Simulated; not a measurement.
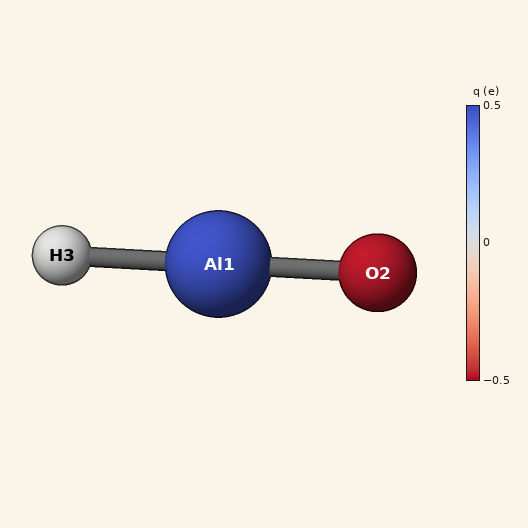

Atoms are coloured by their Mulliken charges. Computed geometry: PBE0-D4/def2-TZVP optimisation. Method: RKS PBE0-D4/def2-TZVP.

Give the Mulliken charges atom by atom.

| atom | value (e) |
| --- | --- |
| Al1 | 0.48 |
| O2 | −0.48 |
| H3 | 0.00 |

Mulliken values depend strongly on the basis set and can even reverse the polarity of a bond.

The PBE0-D4/def2-TZVP vibrational analysis behind this (3 atoms in its input) needed 4 s (wall time) on 4 threads of Arm Neoverse V1. The host was shared with other jobs. The program was a development build.
